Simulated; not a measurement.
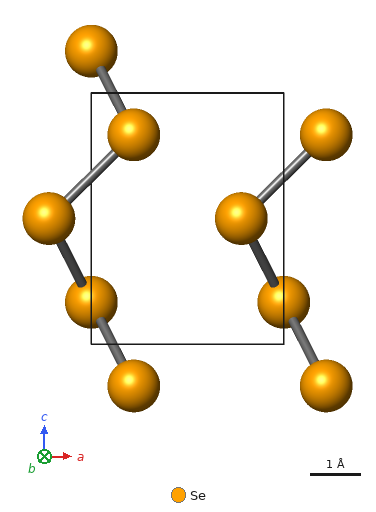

This is the input geometry for a relaxation of a crystal of Se (built on the trigonal type). Style: ball-and-stick. Shown: the cell of the calculation, along the b axis.

Theory: DFT r2SCAN, scalar-relativistic, plane waves, PAW.

Input file:
```yaml
crystal:
  lattice:
    - [4.4832497987, 0.0, 0.0]
    - [-2.2416248993, 3.8826082172, 0.0]
    - [0.0, 0.0, 5.0668551906]
  atoms:
    - { symbol: Se, position: [0.2206162174, 0.0, 0.8333333333] }
    - { symbol: Se, position: [0.0, 0.2206162174, 0.1666666667] }
    - { symbol: Se, position: [0.7793837826, 0.7793837826, 0.5] }
basis:
  ecutwfc: 600
  ecutrho_ratio: 5
kpoints:
  mp_grid: { grid: [6, 6, 6] }
hamiltonian:
  xc: r2scan
scf:
  occupations: { method: gaussian, width: 0.05 }
output:
  forces: true
  stress: true
  eigenvalues: true
relax:
  f_tol: 0.02
  max_steps: 40
  cell: { stress_tol: 0.2, fix: [volume] }
```

### What does the optimiser find from here?

The largest moves relative to the cell, 0.019 Å, are those of Se1, Se2 and Se3. Se2 goes along −b. The drawn cell changes at constant volume: a = b 4.483 → 4.515 Å (+0.7 %), c 5.067 → 4.996 Å (−1.4 %). Among the contacts that change: Se1–Se2 2.406 → 2.374 Å. The space group stays P3_121 (No. 152). Over 2 accepted moves (3 points after the start) the energy falls by 14.2 meV per cell of the calculation. The largest force component goes from 0.33 to 0.0084 eV/Å. The pressure goes from −1.49 to −0.04 GPa. At 1 point the geometry stayed and the basis and grid were re-selected for the new cell (energy shift of less than 0.05 meV per cell of the calculation at most each time). The run took of the order of 40 core-seconds on a shared host.

Step by step:

| step | E − E(0), meV/atom | largest force component, eV/Å | pressure, GPa | note |
| --- | --- | --- | --- | --- |
| 0 | 0.00 | 0.3286 | -1.49 |  |
| 1 | -4.39 | 0.0080 | -0.21 |  |
| 2 | -4.75 | 0.0085 | -0.04 |  |
| 3 | -4.75 | 0.0084 | -0.04 | same geometry, new basis |

The structure at the end:

```xyz
3
Lattice="4.5151 0.0000 0.0000 -2.2575 3.9102 0.0000 0.0000 0.0000 4.9957" Properties=species:S:1:pos:R:3 pbc="T T T"
Se   -1.2807    3.9102    4.1630
Se   -0.4884    0.8459    0.8326
Se    1.7691    3.0642    2.4978
```

After the run, drawn alike:

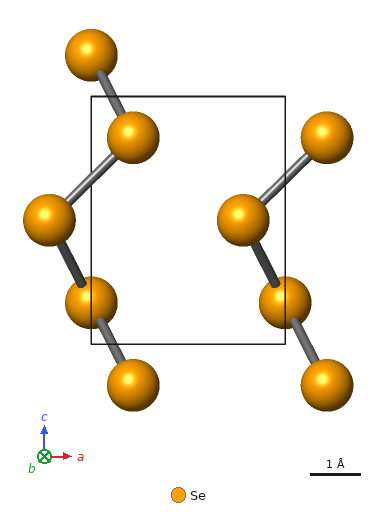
